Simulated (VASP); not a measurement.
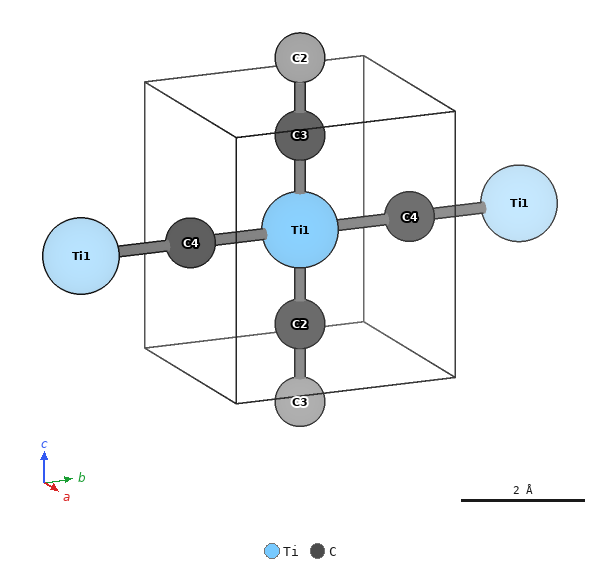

The structure as given in the input (ball-and-stick view of the cell of the calculation, seen slightly off an axis; neighbours outside the cell are drawn fainter; atoms are numbered from 1 in the order of the input). An atom can appear more than once, as a periodic image. Near neighbours in the periodic cell (some may lie outside the picture): Ti has 4 C at 1.60 to 1.95 Å; C has 1 C at 1.32 Å and 1 Ti at 1.60 Å; C has 2 Ti at 1.95 Å.

# Geometry relaxation, with input and output: TiC3 (part 1 of 4)

System: TiC3 (Pmmm, 4 atoms in the cell).
Method: Kohn-Sham DFT of a periodic cell, PBE, VASP PAW PBE potentials, recommended, no spin polarisation (VASP 6.6.1).

The structure was built on a prototype by a generator; it need not be a known phase. The run did not end well.

### INCAR
```
SYSTEM = TiC3
ALGO = Fast ; EDIFF = 1E-4
EDIFFG = -0.08 ; ENCUT = 520
GGA = PE ; IBRION = 2
ISIF = 3 ; ISMEAR = 0
LASPH = .TRUE. ; LCHARG = .FALSE.
LREAL = .FALSE. ; LWAVE = .FALSE.
NELM = 60 ; NSW = 24
PREC = Normal ; SIGMA = 0.15
```

### KPOINTS
```
k-points
0
G
  6 5 5
  0 0 0
```

### POSCAR
```
TiC3
1.0
    3.6760665100      0.0000000000      0.0000000000
    0.0000000000      3.9096037500      0.0000000000
    0.0000000000      0.0000000000      4.5093191200
Ti C
1 3
Direct
    0.5000000000      0.5000000000      0.5000000000
    0.5000000000      0.5000000000      0.1458785200
    0.5000000000      0.5000000000      0.8541214800
    0.5000000000      0.0000000000      0.5000000000
```

Machine: 1 thread of Intel Xeon @ 2.50GHz (Skylake/Cascade Lake), 176 GiB of memory available, shared host.

Launched with:
```bash
cat potpaw_PBE.64/Ti_sv/POTCAR potpaw_PBE.64/C/POTCAR > POTCAR
mpirun -np 1 vasp_std > vasp.out
```

### OSZICAR
```
N       E                     dE             d eps       ncg     rms          rms(c)
DAV:   1     0.225532245902E+03    0.22553E+03   -0.12703E+04  1152   0.152E+03
DAV:   2    -0.171169486365E+01   -0.22724E+03   -0.22365E+03  1408   0.400E+02
DAV:   3    -0.265603082517E+02   -0.24849E+02   -0.24438E+02  2192   0.120E+02
DAV:   4    -0.273526500827E+02   -0.79234E+00   -0.79063E+00  1304   0.217E+01
DAV:   5    -0.273939958129E+02   -0.41346E-01   -0.41337E-01  1784   0.413E+00    0.307E+01
RMM:   6    -0.234833461879E+02    0.39106E+01   -0.19620E+01  1470   0.317E+01    0.102E+01
RMM:   7    -0.231373640730E+02    0.34598E+00   -0.47352E+00  1390   0.154E+01    0.981E+00
RMM:   8    -0.227498596574E+02    0.38750E+00   -0.12793E+00  1337   0.902E+00    0.609E+00
RMM:   9    -0.228089442440E+02   -0.59085E-01   -0.47295E-01  1634   0.523E+00    0.194E+00
RMM:  10    -0.228149060612E+02   -0.59618E-02   -0.13718E-01  1580   0.271E+00    0.656E-01
RMM:  11    -0.228184217442E+02   -0.35157E-02   -0.54334E-02  1610   0.203E+00    0.260E-01
RMM:  12    -0.228187796485E+02   -0.35790E-03   -0.15791E-02  1689   0.984E-01    0.219E-01
RMM:  13    -0.228193425615E+02   -0.56291E-03   -0.68992E-03  1509   0.637E-01    0.738E-02
RMM:  14    -0.228195498136E+02   -0.20725E-03   -0.27223E-03  1345   0.308E-01    0.784E-02
RMM:  15    -0.228196345768E+02   -0.84763E-04   -0.96341E-04  1106   0.150E-01
   1 F= -.22819635E+02 E0= -.22805412E+02  d E =-.228196E+02
       N       E                     dE             d eps       ncg     rms          rms(c)
DAV:   1     0.206787452930E+03    0.22961E+03   -0.36214E+03  1440   0.679E+02    0.104E+02
RMM:   2     0.237977703803E+03    0.31190E+02   -0.61765E+02  1360   0.270E+02    0.182E+02
RMM:   3     0.231554544997E+03   -0.64232E+01   -0.15174E+02  1402   0.104E+02    0.250E+02
RMM:   4     0.208632946455E+03   -0.22922E+02   -0.77709E+01  1489   0.672E+01    0.406E+02
RMM:   5     0.806693783754E+01   -0.20057E+03   -0.96650E+02  2033   0.437E+02    0.597E+02
RMM:   6     0.213968488718E+03    0.20590E+03   -0.26403E+02  1758   0.151E+02    0.318E+02
RMM:   7     0.235699565392E+03    0.21731E+02   -0.31768E+01  1369   0.445E+01    0.289E+02
RMM:   8     0.245367332051E+03    0.96678E+01   -0.10277E+01  1405   0.188E+01    0.243E+02
RMM:   9     0.259654293184E+03    0.14287E+02   -0.22579E+01  1432   0.245E+01    0.134E+02
RMM:  10     0.262780565411E+03    0.31263E+01   -0.32553E+01  1523   0.335E+01    0.433E+01
RMM:  11     0.262436814223E+03   -0.34375E+00   -0.68224E+00  1455   0.116E+01    0.478E+01
RMM:  12     0.261609464123E+03   -0.82735E+00   -0.46138E+00  1567   0.743E+00    0.395E+01
RMM:  13     0.262465716561E+03    0.85625E+00   -0.25446E+00  1505   0.816E+00    0.351E+01
RMM:  14     0.261435493674E+03   -0.10302E+01   -0.65862E+00  1681   0.194E+01    0.180E+01
RMM:  15     0.261649538704E+03    0.21405E+00   -0.12874E+00  1492   0.500E+00    0.217E+01
RMM:  16     0.262367543090E+03    0.71800E+00   -0.35025E+00  1544   0.959E+00    0.257E+00
RMM:  17     0.262349782352E+03   -0.17761E-01   -0.58044E-01  1439   0.362E+00    0.331E+00
RMM:  18     0.262308715861E+03   -0.41066E-01   -0.32868E-01  1401   0.253E+00    0.270E+00
RMM:  19     0.262283009502E+03   -0.25706E-01   -0.16775E-01  1408   0.182E+00    0.443E+00
RMM:  20     0.262277143670E+03   -0.58658E-02   -0.98790E-02  1521   0.102E+00    0.514E+00
RMM:  21     0.262297864105E+03    0.20720E-01   -0.66701E-02  1466   0.867E-01    0.402E+00
RMM:  22     0.262311185725E+03    0.13322E-01   -0.71472E-02  1463   0.105E+00    0.172E+00
RMM:  23     0.262318045356E+03    0.68596E-02   -0.79111E-02  1502   0.143E+00    0.322E-01
RMM:  24     0.262312888237E+03   -0.51571E-02   -0.28250E-02  1355   0.508E-01    0.718E-01
RMM:  25     0.262311715682E+03   -0.11726E-02   -0.19417E-02  1182   0.394E-01    0.836E-01
RMM:  26     0.262310548126E+03   -0.11676E-02   -0.24380E-02  1327   0.470E-01    0.198E-01
RMM:  27     0.262309563837E+03   -0.98429E-03   -0.10651E-02  1071   0.317E-01    0.341E-01
RMM:  28     0.262303521075E+03   -0.60428E-02   -0.42515E-03  1005   0.266E-01    0.169E-01
RMM:  29     0.262271631808E+03   -0.31889E-01   -0.21656E-01   898   0.305E-01    0.167E-01
RMM:  30     0.262269947545E+03   -0.16843E-02   -0.25782E-02   875   0.205E-01    0.175E-01
RMM:  31     0.262267955105E+03   -0.19924E-02   -0.21123E-02   794   0.163E-01    0.166E-01
RMM:  32     0.262267259882E+03   -0.69522E-03   -0.81729E-03   793   0.156E-01    0.185E-01
RMM:  33     0.262266761683E+03   -0.49820E-03   -0.62998E-03   726   0.148E-01    0.184E-01
RMM:  34     0.262266699605E+03   -0.62078E-04   -0.22457E-03   782   0.146E-01    0.176E-01
RMM:  35     0.262266831943E+03    0.13234E-03    0.36560E-04   755   0.168E-01    0.179E-01
RMM:  36     0.262267055508E+03    0.22357E-03    0.14885E-04   800   0.192E-01    0.131E-01
RMM:  37     0.262267289561E+03    0.23405E-03    0.94074E-04   792   0.155E-01    0.130E-01
RMM:  38     0.262267692370E+03    0.40281E-03    0.22113E-03   640   0.138E-01    0.133E-01
RMM:  39     0.262268161473E+03    0.46910E-03    0.28236E-03   736   0.145E-01    0.137E-01
RMM:  40     0.262268443729E+03    0.28226E-03    0.23376E-03   968   0.221E-01    0.152E-01
RMM:  41     0.262268801138E+03    0.35741E-03    0.28852E-03   904   0.206E-01    0.337E-01
RMM:  42     0.262269393276E+03    0.59214E-03    0.42207E-03   786   0.169E-01    0.339E-01
RMM:  43     0.262270000321E+03    0.60705E-03    0.45337E-03   819   0.173E-01    0.355E-01
RMM:  44     0.262270942555E+03    0.94223E-03    0.64423E-03   798   0.164E-01    0.275E-01
RMM:  45     0.262271971609E+03    0.10291E-02    0.68686E-03   782   0.161E-01    0.230E-01
RMM:  46     0.262273121333E+03    0.11497E-02    0.81552E-03   739   0.158E-01    0.184E-01
RMM:  47     0.262274227090E+03    0.11058E-02    0.78936E-03   697   0.157E-01    0.170E-01
RMM:  48     0.262275517490E+03    0.12904E-02    0.95017E-03   556   0.154E-01    0.159E-01
RMM:  49     0.262276812593E+03    0.12951E-02    0.92132E-03   482   0.157E-01    0.153E-01
RMM:  50     0.262278320152E+03    0.15076E-02    0.11093E-02   462   0.160E-01    0.147E-01
RMM:  51     0.262279788770E+03    0.14686E-02    0.10480E-02   480   0.164E-01    0.147E-01
RMM:  52     0.262281500975E+03    0.17122E-02    0.12637E-02   465   0.166E-01    0.151E-01
RMM:  53     0.262283143343E+03    0.16424E-02    0.11694E-02   542   0.171E-01    0.155E-01
RMM:  54     0.262285059738E+03    0.19164E-02    0.14060E-02   532   0.172E-01    0.150E-01
RMM:  55     0.262286877809E+03    0.18181E-02    0.12753E-02   452   0.175E-01    0.149E-01
RMM:  56     0.262288962589E+03    0.20848E-02    0.15140E-02   449   0.178E-01    0.147E-01
RMM:  57     0.262290868001E+03    0.19054E-02    0.13411E-02   552   0.186E-01    0.142E-01
RMM:  58     0.262292857385E+03    0.19894E-02    0.15439E-02   519   0.188E-01    0.140E-01
RMM:  59     0.262293500793E+03    0.64341E-03    0.87886E-03   485   0.194E-01    0.148E-01
RMM:  60     0.262292561789E+03   -0.93900E-03   -0.53644E-03   596   0.213E-01
   2 F= 0.26229256E+03 E0= 0.26230955E+03  d E =0.285112E+03
       N       E                     dE             d eps       ncg     rms          rms(c)
DAV:   1    -0.713933650623E+02   -0.33369E+03   -0.37599E+03  1240   0.550E+02    0.228E+02
RMM:   2    -0.205289169854E+02    0.50864E+02   -0.23222E+02  1341   0.156E+02    0.145E+02
RMM:   3    -0.145621600006E+02    0.59668E+01   -0.20434E+02  1396   0.111E+02    0.197E+01
RMM:   4    -0.166506783035E+02   -0.20885E+01   -0.62396E+01  1497   0.556E+01    0.142E+01
RMM:   5    -0.159227862584E+02    0.72789E+00   -0.19660E+01  1501   0.336E+01    0.797E+00
RMM:   6    -0.168273399607E+02   -0.90455E+00   -0.91884E+00  1627   0.182E+01    0.384E+00
RMM:   7    -0.173053709316E+02   -0.47803E+00   -0.47694E+00  1758   0.109E+01    0.294E+00
RMM:   8    -0.175249771322E+02   -0.21961E+00   -0.21899E+00  1686   0.770E+00    0.156E+00
RMM:   9    -0.176249958035E+02   -0.10002E+00   -0.10884E+00  1767   0.417E+00    0.335E-01
RMM:  10    -0.177361711410E+02   -0.11118E+00   -0.10722E+00  1817   0.258E+00    0.417E-01
RMM:  11    -0.178221247550E+02   -0.85954E-01   -0.81477E-01  1737   0.171E+00    0.486E-01
RMM:  12    -0.178999033524E+02   -0.77779E-01   -0.71654E-01  1619   0.127E+00    0.602E-01
RMM:  13    -0.179912360705E+02   -0.91333E-01   -0.73739E-01  1593   0.149E+00    0.118E+00
RMM:  14    -0.180287395375E+02   -0.37503E-01   -0.55084E-01  1630   0.164E+00    0.667E-01
RMM:  15    -0.180699544083E+02   -0.41215E-01   -0.38438E-01  1576   0.805E-01    0.717E-01
RMM:  16    -0.180889979894E+02   -0.19044E-01   -0.24508E-01  1672   0.982E-01    0.525E-01
RMM:  17    -0.181102231065E+02   -0.21225E-01   -0.20103E-01  1558   0.633E-01    0.489E-01
RMM:  18    -0.181411441869E+02   -0.30921E-01   -0.23248E-01  1499   0.615E-01    0.672E-01
RMM:  19    -0.181736185239E+02   -0.32474E-01   -0.21425E-01  1589   0.667E-01    0.913E-01
RMM:  20    -0.181885749412E+02   -0.14956E-01   -0.18468E-01  1282   0.442E-01    0.836E-01
RMM:  21    -0.181871740019E+02    0.14009E-02   -0.17208E-01  1881   0.118E+00    0.352E-01
RMM:  22    -0.181997584735E+02   -0.12584E-01   -0.11899E-01  1457   0.437E-01    0.304E-01
RMM:  23    -0.182098470917E+02   -0.10089E-01   -0.82750E-02   962   0.229E-01    0.316E-01
RMM:  24    -0.182154280513E+02   -0.55810E-02   -0.48279E-02  1358   0.313E-01    0.240E-01
RMM:  25    -0.182178767228E+02   -0.24487E-02   -0.24029E-02  1405   0.296E-01    0.211E-01
RMM:  26    -0.182199192858E+02   -0.20426E-02   -0.14144E-02  1499   0.378E-01    0.239E-01
RMM:  27    -0.182206524419E+02   -0.73316E-03   -0.61192E-03   824   0.127E-01    0.241E-01
RMM:  28    -0.182209011848E+02   -0.24874E-03   -0.29009E-03   716   0.845E-02    0.233E-01
RMM:  29    -0.182211694360E+02   -0.26825E-03   -0.14896E-03   685   0.753E-02    0.242E-01
RMM:  30    -0.182214572490E+02   -0.28781E-03   -0.99720E-04   739   0.833E-02    0.263E-01
RMM:  31    -0.182214799252E+02   -0.22676E-04   -0.69391E-04   719   0.654E-02
   3 F= -.18221480E+02 E0= -.18214608E+02  d E =0.459815E+01
       N       E                     dE             d eps       ncg     rms          rms(c)
DAV:   1    -0.186859941042E+02   -0.46454E+00   -0.18369E+00  1264   0.756E+00    0.122E+00
RMM:   2    -0.186682429329E+02    0.17751E-01   -0.23043E-01  1305   0.310E+00    0.530E-01
RMM:   3    -0.186697989576E+02   -0.15560E-02   -0.72403E-02  1453   0.126E+00    0.266E-01
RMM:   4    -0.186697918873E+02    0.70703E-05   -0.18985E-02  1533   0.810E-01    0.168E-01
RMM:   5    -0.186700375177E+02   -0.24563E-03   -0.55757E-03  1514   0.471E-01    0.678E-02
RMM:   6    -0.186703011519E+02   -0.26363E-03   -0.28085E-03  1391   0.265E-01    0.379E-02
RMM:   7    -0.186703553817E+02   -0.54230E-04   -0.95774E-04  1076   0.160E-01
   4 F= -.18670355E+02 E0= -.18664555E+02  d E =0.414928E+01
       N       E                     dE             d eps       ncg     rms          rms(c)
DAV:   1    -0.187927009787E+02   -0.12240E+00   -0.24617E-01  1480   0.602E+00    0.621E-01
RMM:   2    -0.187903209034E+02    0.23801E-02   -0.11997E-02  1281   0.123E+00    0.246E-01
RMM:   3    -0.187897385797E+02    0.58232E-03   -0.45253E-03  1385   0.623E-01    0.522E-02
RMM:   4    -0.187898495257E+02   -0.11095E-03   -0.14881E-03  1470   0.309E-01    0.489E-02
RMM:   5    -0.187898853111E+02   -0.35785E-04   -0.33684E-04   962   0.150E-01
   5 F= -.18789885E+02 E0= -.18783935E+02  d E =0.402975E+01
       N       E                     dE             d eps       ncg     rms          rms(c)
DAV:   1    -0.188442644647E+02   -0.54415E-01   -0.61845E-02  1448   0.304E+00    0.315E-01
RMM:   2    -0.188437006859E+02    0.56378E-03   -0.28706E-03  1284   0.599E-01    0.130E-01
RMM:   3    -0.188435834357E+02    0.11725E-03   -0.12727E-03  1345   0.324E-01    0.243E-02
RMM:   4    -0.188436257304E+02   -0.42295E-04   -0.41592E-04   982   0.151E-01
   6 F= -.18843626E+02 E0= -.18837549E+02  d E =0.397601E+01
       N       E                     dE             d eps       ncg     rms          rms(c)
DAV:   1    -0.188690826512E+02   -0.25499E-01   -0.15112E-02  1440   0.155E+00    0.155E-01
RMM:   2    -0.188689922193E+02    0.90432E-04   -0.72308E-04  1150   0.300E-01
   7 F= -.18868992E+02 E0= -.18862827E+02  d E =0.395064E+01
       N       E                     dE             d eps       ncg     rms          rms(c)
DAV:   1    -0.188813120996E+02   -0.12229E-01   -0.30687E-03  1472   0.738E-01    0.855E-02
RMM:   2    -0.188812936003E+02    0.18499E-04   -0.25563E-04   800   0.173E-01
   8 F= -.18881294E+02 E0= -.18875090E+02  d E =0.393834E+01
       N       E                     dE             d eps       ncg     rms          rms(c)
DAV:   1    -0.188873608947E+02   -0.60488E-02   -0.86417E-04  1512   0.419E-01    0.539E-02
RMM:   2    -0.188873558965E+02    0.49982E-05   -0.91350E-05   624   0.103E-01
   9 F= -.18887356E+02 E0= -.18881139E+02  d E =0.393228E+01
       N       E                     dE             d eps       ncg     rms          rms(c)
DAV:   1    -0.188903630108E+02   -0.30021E-02   -0.22376E-04  1088   0.229E-01    0.315E-02
RMM:   2    -0.188903640720E+02   -0.10612E-05   -0.41387E-05   600   0.649E-02
  10 F= -.18890364E+02 E0= -.18884145E+02  d E =0.392927E+01
       N       E                     dE             d eps       ncg     rms          rms(c)
DAV:   1    -0.188918611196E+02   -0.14981E-02   -0.64254E-05   744   0.125E-01    0.177E-02
RMM:   2    -0.188918620792E+02   -0.95962E-06   -0.15424E-05   557   0.424E-02
  11 F= -.18891862E+02 E0= -.18885641E+02  d E =0.392777E+01
       N       E                     dE             d eps       ncg     rms          rms(c)
DAV:   1    -0.188926091194E+02   -0.74800E-03   -0.21821E-05   648   0.715E-02    0.102E-02
RMM:   2    -0.188926096323E+02   -0.51296E-06   -0.56594E-06   432   0.264E-02
  12 F= -.18892610E+02 E0= -.18886389E+02  d E =0.392702E+01
       N       E                     dE             d eps       ncg     rms          rms(c)
DAV:   1    -0.188929828782E+02   -0.37376E-03   -0.68718E-06   688   0.374E-02    0.515E-03
RMM:   2    -0.188929830125E+02   -0.13425E-06   -0.10266E-06   212   0.150E-02
  13 F= -.18892983E+02 E0= -.18886763E+02  d E =0.392665E+01
       N       E                     dE             d eps       ncg     rms          rms(c)
DAV:   1    -0.188931696175E+02   -0.18674E-03   -0.26304E-06   640   0.179E-02    0.178E-03
RMM:   2    -0.188931696850E+02   -0.67472E-07   -0.93050E-08    67   0.807E-03
  14 F= -.18893170E+02 E0= -.18886950E+02  d E =0.392646E+01
```

Time and hardware: the PBE cell relaxation behind this (4 atoms in its input) lasted 4.3 min of wall time on one MPI rank of Intel Xeon Platinum 8259CL (Skylake/Cascade Lake). The machine was shared with other jobs, which can slow a run.
